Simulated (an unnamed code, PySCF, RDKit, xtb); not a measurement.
# Solving SiNH2O+, step by step, part 2 of 2

Only the formula SiNH2O+ is given (charge +1). Aim: find the structure of lowest free energy at 600 K, then its properties.

xtb, the unnamed code and PySCF; isolated molecules. Earlier steps stand in the parts before.

**12. Free energies and the winner**

Energies in kcal/mol from c618a; G adds the thermal terms to the CCSD(T)/def2-TZVPP energy. The columns left of the relaxed level are at the tight-binding geometries.

| label | SMILES | spin | GFN2-xTB | HF/STO-3G | r2SCAN-D4/def2-SVP | BLYP-D3(BJ)/def2-SVP | HF/def2-TZVPP | MP2/def2-TZVPP | CCSD(T)/def2-TZVPP | G | share at equilibrium | T1 |
| --- | --- | --- | --- | --- | --- | --- | --- | --- | --- | --- | --- | --- |
| c618a | [NH2+]=[Si]=O | singlet | 0.0 | 0.0 | 0.0 | 0.0 | 0.0 | 0.0 | 0.0 | 0.0 | 98.1 % | 0.024 |
| c402 | [NH+]#[Si]O | singlet | 12.6 | 33.6 | 14.6 | 11.7 | 11.7 | 11.6 | 8.9 | 4.7 | 1.9 % | 0.022 |
| c357 | [NH2+]1O[Si]1 | singlet | 68.1 | -55.1 | 11.5 | 6.7 | 6.0 | 18.8 | 10.3 | 12.2 | < 0.1 % | 0.020 |

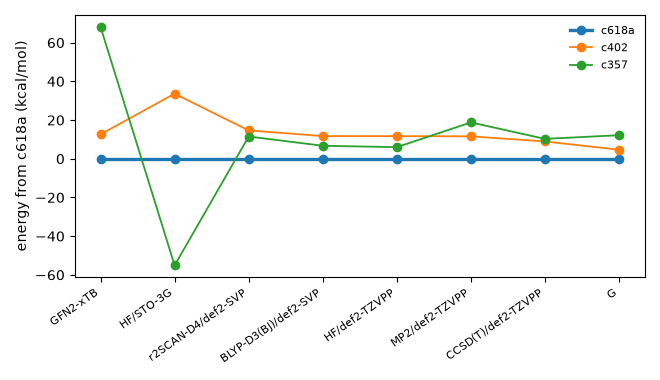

The finalists at each level, measured from c618a.

Lowest found: c618a, `[NH2+]=[Si]=O`, a singlet of point group C2v. Bond lengths: N1–Si3 1.653 Å, O2–Si3 1.527 Å, N1–H4 1.033 Å, N1–H5 1.033 Å. Angles: N1–Si3–O2 180.0°, Si3–N1–H4 122.8°, Si3–N1–H5 122.8°, H4–N1–H5 114.4°.

```xyz
5

N    -1.3575    1.3145    1.5803
O     0.7012    0.2430    3.7545
Si   -0.2873    0.7576    2.7104
H    -2.2700    1.7300    1.8306
H    -1.1694    1.2762    0.5648
```

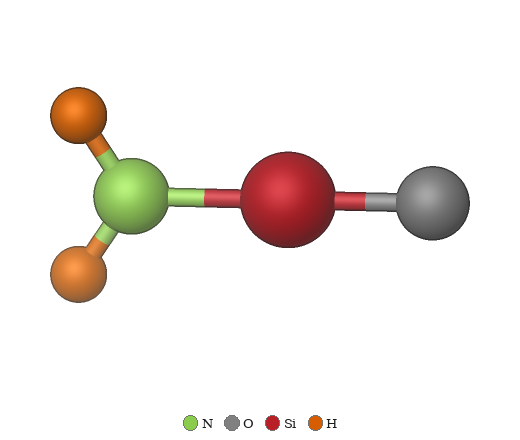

The lowest structure found, seen from a chosen angle (nitrogen green, oxygen grey, silicon red, hydrogen orange).

**13. Density, orbitals and dipole (PBE0/def2-TZVPD)**

Contents of input.yaml:

```yaml
crystal:
  periodic: [false, false, false]
  atoms:
    - {symbol: "N", position_ang: [-1.357461, 1.314520, 1.580270]}
    - {symbol: O, position_ang: [0.701212, 0.243045, 3.754491]}
    - {symbol: Si, position_ang: [-0.287284, 0.757643, 2.710419]}
    - {symbol: H, position_ang: [-2.269952, 1.729989, 1.830607]}
    - {symbol: H, position_ang: [-1.169409, 1.276210, 0.564841]}
basis:
  gaussian: {orbitals: def2-TZVPD}
total_charge: 1
hamiltonian: {xc: {name: PBE0}}
output: {forces: true, orbitals: {seedname: orbitals}}
```

Run with:

```bash
$ dft run input.yaml --threads 1 --pin off --max-ram 2610MiB --events-out events.jsonl --progress --plain --runs-dir runs
```

Log (excerpt; [...] marks lines left out):

```text
Warning: RAYON_NUM_THREADS=1 ignored (pool sized by the plan → 1); use --threads N
Functional definition: PBE0
  name "PBE0"
[...]
761 factors; their error is unknown
[...]
mean field -11432.92896755 eV, -420.1523900398 hartree, gradient 5.0e-5 eV, S^2 0.000000; 0 other end points of the search recorded, 0 dependent functions left out
[...]
reference -11432.92899561 eV, -420.1523910710 hartree; 15, 15 occupied and 123, 123 virtual orbitals, 761 factors
Total energy: -11432.92899561 eV, -420.1523910710 hartree
Atom 0 at    -1.357461     1.314520     1.580270 Å, force     0.271425    -0.141001     0.286392 eV/Å
Atom 1 at     0.701212     0.243045     3.754491 Å, force    -1.392987     0.725305    -1.471421 eV/Å
Atom 2 at    -0.287284     0.757643     2.710419 Å, force     0.615372    -0.320783     0.650325 eV/Å
Atom 3 at    -2.269952     1.729989     1.830607 Å, force     0.615446    -0.281164    -0.149446 eV/Å
Atom 4 at    -1.169409     1.276210     0.564841 Å, force    -0.109257     0.017643     0.684150 eV/Å
Dipole moment:    -0.761662     0.396550    -0.804494 e Å
```

It took 3 s on 1 thread of AMD EPYC 7R43 (Zen 3), shared host.

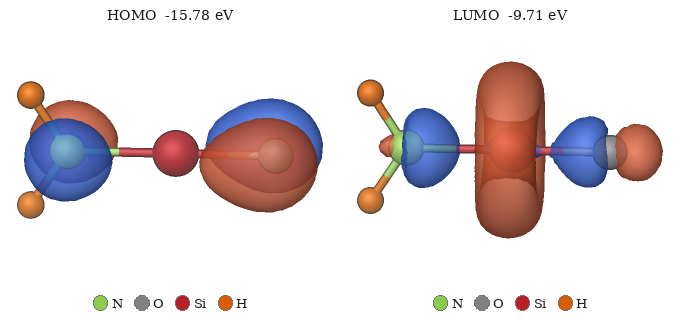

Frontier orbitals of this run, surfaces at ±0.2 Å^-3/2.

**14. Frequencies after a tight-binding relaxation (GFN2-xTB)**

Contents of start.xyz:

```xyz
5
c618a
N     -1.357461     1.314520     1.580270
O      0.701212     0.243045     3.754491
Si    -0.287284     0.757643     2.710419
H     -2.269952     1.729989     1.830607
H     -1.169409     1.276210     0.564841
```

Run with:

```bash
$ xtb start.xyz --gfn 2 --ohess tight --chrg 1
```

Log (excerpt; [...] marks lines left out):

```text
[...]
         ::                     SUMMARY                     ::
         :::::::::::::::::::::::::::::::::::::::::::::::::::::
         :: total energy              -9.333638050005 Eh    ::
         :: gradient norm              0.000157550774 Eh/a0 ::
         :: HOMO-LUMO gap              6.040735443263 eV    ::
         ::.................................................::
         :: SCC energy                -9.440790948745 Eh    ::
         :: -> isotropic ES            0.131493761700 Eh    ::
         :: -> anisotropic ES         -0.015571317651 Eh    ::
         :: -> anisotropic XC         -0.039457765871 Eh    ::
         :: -> dispersion             -0.001469731270 Eh    ::
         :: repulsion energy           0.107152898740 Eh    ::
         :: add. restraining           0.000000000000 Eh    ::
         :: total charge               1.000000000000 e     ::
         :::::::::::::::::::::::::::::::::::::::::::::::::::::
[...]
          | TOTAL ENERGY               -9.333638050008 Eh   |
          | TOTAL ENTHALPY             -9.300665947571 Eh   |
          | TOTAL FREE ENERGY          -9.329786796460 Eh   |
          | GRADIENT NORM               0.000157349288 Eh/α |
[...]
```

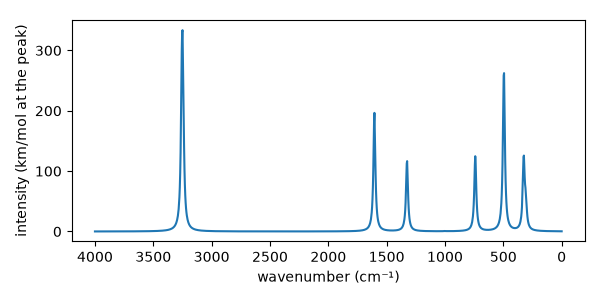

Harmonic infrared spectrum, unscaled, lines broadened by 10 cm⁻¹.

**15. Electronic excitations (TD-CAM-B3LYP/def2-SVPD)**

An in-house driver calls PySCF's response routines at TD-CAM-B3LYP/def2-SVPD; it has no typed input.

Log:

```text
coarse grid: 5016 points
cycle   1  E = -419.8500754507  dE =  6.603e-01  |g| = 9.085e-01  |ddm| = 3.086e+00
cycle   2  E = -418.3370222120  dE =  1.513e+00  |g| = 2.697e+00  |ddm| = 3.886e+00
cycle   3  E = -420.0563762508  dE = -1.719e+00  |g| = 1.530e-01  |ddm| = 2.847e+00
cycle   4  E = -420.0583961113  dE = -2.020e-03  |g| = 1.346e-01  |ddm| = 3.223e-01
cycle   5  E = -420.0621392114  dE = -3.743e-03  |g| = 1.890e-02  |ddm| = 1.009e-01
cycle   6  E = -420.0622155018  dE = -7.629e-05  |g| = 4.438e-03  |ddm| = 1.719e-02
cycle   7  E = -420.0622213639  dE = -5.862e-06  |g| = 6.924e-04  |ddm| = 1.207e-02
final grid: 44872 points
cycle   8  E = -420.1210428963  dE = -6.665e-06  |g| = 3.273e-03  |ddm| = 1.648e-02
cycle   9  E = -420.1210367729  dE =  6.123e-06  |g| = 6.433e-03  |ddm| = 6.148e-03
cycle  10  E = -420.1210450860  dE = -8.313e-06  |g| = 6.807e-04  |ddm| = 4.442e-03
cycle  11  E = -420.1210451806  dE = -9.457e-08  |g| = 1.428e-04  |ddm| = 7.416e-04
cycle  12  E = -420.1210451864  dE = -5.833e-09  |g| = 2.049e-05  |ddm| = 1.598e-04
cycle  13  E = -420.1210451867  dE = -3.369e-10  |g| = 6.303e-06  |ddm| = 7.142e-05
converged SCF energy = -420.1210451867

Static polarisability (au): isotropic 29.872, principal 23.251 24.501 41.863

Singlet excitations
state   eV       nm        f      main configurations
  1   4.2808    289.6   0.00358   H->L 0.98
  2   4.7988    258.4   0.02741   H-1->L 0.98
  3   5.5164    224.8   0.00000   H->L+1 0.98
  4   5.8385    212.4   0.04618   H-2->L 0.98
  5   6.2439    198.6   0.00136   H-1->L+1 0.61, H-3->L 0.37
  6   6.7154    184.6   0.00644   H->L+2 0.53, H-3->L 0.32, H-1->L+1 0.11
  7   6.7637    183.3   0.00000   H-2->L+1 0.92
  8   7.1809    172.7   0.00000   H-1->L+2 0.92

Triplet excitations (Tamm-Dancoff, eV): 3.7352 3.9977 4.9140
```

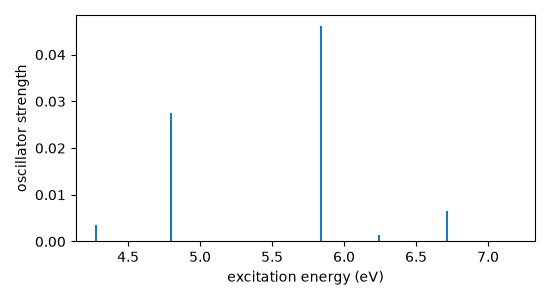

Vertical excitations as sticks.

The roots found:

| excited state | energy (eV) | strength |
| --- | --- | --- |
| 1 | 4.281 | 0.0036 |
| 2 | 4.799 | 0.0274 |
| 3 | 5.516 | 0.0000 |
| 4 | 5.838 | 0.0462 |
| 5 | 6.244 | 0.0014 |
| 6 | 6.715 | 0.0064 |
| 7 | 6.764 | 0.0000 |
| 8 | 7.181 | 0.0000 |

**16. NMR shieldings (GIAO PBE0/pcSseg-1)**

An in-house driver calls PySCF's response routines at GIAO PBE0/pcSseg-1; it has no typed input.

Log:

```text
coarse grid: 5016 points
cycle   1  E = -419.8065311461  dE =  7.243e-01  |g| = 9.612e-01  |ddm| = 2.261e+00
cycle   2  E = -416.6255353966  dE =  3.181e+00  |g| = 3.408e+00  |ddm| = 3.248e+00
cycle   3  E = -420.0015896044  dE = -3.376e+00  |g| = 3.378e-01  |ddm| = 2.743e+00
cycle   4  E = -420.0137709855  dE = -1.218e-02  |g| = 2.779e-01  |ddm| = 3.634e-01
cycle   5  E = -420.0293967623  dE = -1.563e-02  |g| = 4.011e-02  |ddm| = 1.375e-01
cycle   6  E = -420.0297370338  dE = -3.403e-04  |g| = 1.292e-02  |ddm| = 2.103e-02
cycle   7  E = -420.0297682815  dE = -3.125e-05  |g| = 5.218e-03  |ddm| = 7.906e-03
cycle   8  E = -420.0297738409  dE = -5.559e-06  |g| = 7.853e-04  |ddm| = 2.891e-03
final grid: 44872 points
cycle   9  E = -420.0540996817  dE =  2.338e-05  |g| = 1.435e-02  |ddm| = 1.147e-02
cycle  10  E = -420.0538018597  dE =  2.978e-04  |g| = 4.068e-02  |ddm| = 3.223e-02
cycle  11  E = -420.0541392143  dE = -3.374e-04  |g| = 2.456e-03  |ddm| = 2.523e-02
cycle  12  E = -420.0541404221  dE = -1.208e-06  |g| = 3.528e-04  |ddm| = 1.432e-03
cycle  13  E = -420.0541404526  dE = -3.047e-08  |g| = 3.349e-05  |ddm| = 2.650e-04
cycle  14  E = -420.0541404528  dE = -2.545e-10  |g| = 7.844e-06  |ddm| = 2.583e-05
converged SCF energy = -420.0541404528

GIAO shielding tensors (ppm)
atom      isotropic    diamagn.    paramagn.     s11        s22        s33       span
  0 N      223.403     321.197     -97.794    179.208    203.043    287.960    108.752
  1 O       33.383     388.430    -355.047   -234.565    -20.694    355.409    589.975
  2 Si     307.727     880.539    -572.812     34.070     80.374    808.737    774.668
  3 H       25.889      23.389       2.500     19.825     20.857     36.987     17.162
  4 H       25.889      31.106      -5.217     19.825     20.856     36.987     17.162
```

Isotropic shieldings (absolute, not shifts):

| atoms | shielding (ppm) |
| --- | --- |
| N1 | 223.4 |
| O2 | 33.4 |
| Si3 | 307.7 |
| H4 | 25.89 |
| H5 | 25.89 |

**17. One electron fewer at the same geometry (PBE0/def2-TZVPD)**

Contents of input.yaml:

```yaml
basis:
  gaussian:
    orbitals: def2-TZVPD
crystal:
  periodic: [false, false, false]
  atoms:
    - {symbol: N, position_ang: [-1.357461, 1.314520, 1.580270]}
    - {symbol: O, position_ang: [0.701212, 0.243045, 3.754491]}
    - {symbol: Si, position_ang: [-0.287284, 0.757643, 2.710419]}
    - {symbol: H, position_ang: [-2.269952, 1.729989, 1.830607]}
    - {symbol: H, position_ang: [-1.169409, 1.276210, 0.564841]}
total_charge: 2
magnetization:
  spin_polarized: true
  initial_magnetization: 1
hamiltonian:
  xc: {name: PBE0}
```

Run with:

```bash
$ dft run input.yaml --threads 1 --pin off --max-ram 2610MiB --events-out events.jsonl --progress --plain --runs-dir runs
```

Log (excerpt; [...] marks lines left out):

```text
Warning: RAYON_NUM_THREADS=1 ignored (pool sized by the plan → 1); use --threads N
[... 2 set-up lines as earlier in the session ...]
[...]
761 factors; their error is unknown
[...]
mean field -11414.77133634 eV, -419.4851094007 hartree, gradient 1.3e-5 eV, S^2 0.796163; 4 other end points of the search recorded, 0 dependent functions left out
reference -11414.77135926 eV, -419.4851102430 hartree; 15, 14 occupied and 123, 124 virtual orbitals, 761 factors
Total energy: -11414.77135926 eV, -419.4851102430 hartree
```

Wall time 14 s (1 thread of AMD EPYC 7R43 (Zen 3), shared host).

Difference from the parent: 18.16 eV.

**18. One electron more at the same geometry (PBE0/def2-TZVPD)**

Contents of input.yaml:

```yaml
crystal:
  periodic: [false, false, false]
  atoms:
    - {symbol: N, position_ang: [-1.357461, 1.314520, 1.580270]}
    - {symbol: O, position_ang: [0.701212, 0.243045, 3.754491]}
    - {symbol: Si, position_ang: [-0.287284, 0.757643, 2.710419]}
    - {symbol: H, position_ang: [-2.269952, 1.729989, 1.830607]}
    - {symbol: H, position_ang: [-1.169409, 1.276210, 0.564841]}
basis:
  gaussian: {orbitals: def2-TZVPD}
magnetization: {spin_polarized: true, initial_magnetization: 1}
hamiltonian: {xc: {name: PBE0}}
scf: {lower_state_search: "off"}
```

Run with:

```bash
$ dft run input.yaml --threads 1 --pin off --max-ram 2610MiB --events-out events.jsonl --progress --plain --runs-dir runs
```

Log (excerpt; [...] marks lines left out):

```text
Warning: RAYON_NUM_THREADS=1 ignored (pool sized by the plan → 1); use --threads N
[... 2 set-up lines as earlier in the session ...]
[...]
761 factors; their error is unknown
[...]
mean field -11440.45484025 eV, -420.4289607604 hartree, gradient 4.7e-6 eV, S^2 0.765565; 0 other end points of the search recorded, 0 dependent functions left out
reference -11440.45488181 eV, -420.4289622876 hartree; 16, 15 occupied and 122, 123 virtual orbitals, 761 factors
Total energy: -11440.45488181 eV, -420.4289622876 hartree
Checks for a lower state left out: stability, starts, cluster_reference, orbital_swaps, neighbouring_geometries, increment
```

It took 2.9 s on 1 thread of AMD EPYC 7R43 (Zen 3), shared host.

Parent less the species with the added electron: 7.53 eV.

**19. The triplet at the same geometry (PBE0/def2-TZVPD)**

Edit input.yaml of step 18 so:

```diff
@@ -9,5 +9,9 @@
 basis:
-  gaussian: {orbitals: def2-TZVPD}
-magnetization: {spin_polarized: true, initial_magnetization: 1}
-hamiltonian: {xc: {name: PBE0}}
-scf: {lower_state_search: "off"}
+  gaussian:
+    orbitals: def2-TZVPD
+total_charge: 1
+magnetization:
+  spin_polarized: true
+  initial_magnetization: 2
+hamiltonian:
+  xc: {name: PBE0}
```

Run with:

```bash
$ dft run input.yaml --threads 1 --pin off --max-ram 2610MiB --events-out events.jsonl --progress --plain --runs-dir runs
```

Log (excerpt; [...] marks lines left out):

```text
Warning: RAYON_NUM_THREADS=1 ignored (pool sized by the plan → 1); use --threads N
[... 2 set-up lines as earlier in the session ...]
[...]
761 factors; their error is unknown
[...]
mean field -11429.63458634 eV, -420.0313237636 hartree, gradient 1.0e-5 eV, S^2 2.008968; 4 other end points of the search recorded, 0 dependent functions left out
reference -11429.63462164 eV, -420.0313250606 hartree; 16, 14 occupied and 122, 124 virtual orbitals, 761 factors
Total energy: -11429.63462164 eV, -420.0313250606 hartree
```

Run time: 15 s. Hardware: 1 thread of AMD EPYC 7R43 (Zen 3), shared host.

It lies 3.29 eV above the singlet.

**20. Stability of the closed-shell solution (PBE0/def2-SVP)**

Contents of run.py:

```python
# [NH2+]=[Si]=O
from pyscf import gto, dft

mol = gto.Mole()
mol.atom = '''
N       -1.357461       1.314520       1.580270
O        0.701212       0.243045       3.754491
Si      -0.287284       0.757643       2.710419
H       -2.269952       1.729989       1.830607
H       -1.169409       1.276210       0.564841
'''
mol.basis = 'def2-svp'
mol.max_memory = 1860
mol.charge = 1
mol.verbose = 3
mol.build()

mf = dft.RKS(mol)
mf.xc = 'pbe0'
mf = mf.density_fit(auxbasis='def2-universal-jkfit')
mf.grids.level = 3
mf.max_cycle = 100
mf.kernel()
if not mf.converged:
    mf = mf.newton().run(mf.mo_coeff, mf.mo_occ)

e_final = mf.e_tot
print('Final energy', e_final)
mo_i, mo_e, stable_i, stable_e = mf.stability(internal=True, external=True, return_status=True)
print('stable: internal', stable_i, 'external', stable_e)
```

Run with:

```bash
$ OMP_NUM_THREADS=1 python run.py
```

Log:

```text
converged SCF energy = -419.886274646015
Final energy -419.88627464601507
<class 'pyscf.df.df_jk.DFRKS'> wavefunction is stable in the internal stability analysis
<class 'pyscf.df.df_jk.DFRKS'> wavefunction is stable in the real -> complex stability analysis
<class 'pyscf.df.df_jk.DFRKS'> wavefunction is stable in the RHF/RKS -> UHF/UKS stability analysis
stable: internal True external True
```

**21. Outcome**

This closing draws on all 2 parts.

```
                                                       quantity                                                                               value
                                         lowest structure found                                                         [NH2+]=[Si]=O, singlet, C2v
                                                  next finalist                                      [NH+]#[Si]O, singlet, 4.7 kcal/mol higher in G
                      share at equilibrium, among the finalists                                                                              98.1 %
                                                         funnel  45 starts, 24 minima at GFN2-xTB, 8 screening runs, 1 rescued, 4 relaxed, 3 ranked
harmonic wavenumbers, lowest and highest (BLYP-D3(BJ)/def2-SVP)                                                                   205 and 3465 cm⁻¹
                            rotational constants, same geometry                                                          11.08, 0.1977, 0.1942 cm⁻¹
                                  HOMO energy (PBE0/def2-TZVPD)                                                                           -15.78 eV
                                  LUMO energy (PBE0/def2-TZVPD)                                                                            -9.71 eV
                                HOMO–LUMO gap (PBE0/def2-TZVPD)                                                                             6.07 eV
                     lowest excitation (TD-CAM-B3LYP/def2-SVPD)                                                                 4.28 eV (f = 0.004)
                   strongest of the states computed, same level                                                                 5.84 eV (f = 0.046)
            lowest triplet excitation, same level, Tamm-Dancoff                                                                             3.74 eV
                                     vertical ionisation energy                                                                            18.16 eV
                 vertical recombination energy (electron added)                                                                             7.53 eV
                                  vertical triplet less singlet                                                                            +3.29 eV
```

What this shows: The search ends on `[NH2+]=[Si]=O`. The margin of 4.7 kcal/mol over the next finalist is beyond the usual error of the last level; it says nothing of structures that weren't ranked. GFN2-xTB, r2SCAN-D4/def2-SVP, BLYP-D3(BJ)/def2-SVP, HF/def2-TZVPP and MP2/def2-TZVPP already put its bonding pattern lowest among the structures in one piece; HF/STO-3G favours the singlet [NH2+]1O[Si]1. A large T1 diagnostic among the finalists warns that one reference determinant may not suffice. It concerns: the winner; the finalist [NH+]#[Si]O (singlet). The search is not exhaustive (a finite list of starts, one conformer a finalist), so a lower isomer can't be ruled out.
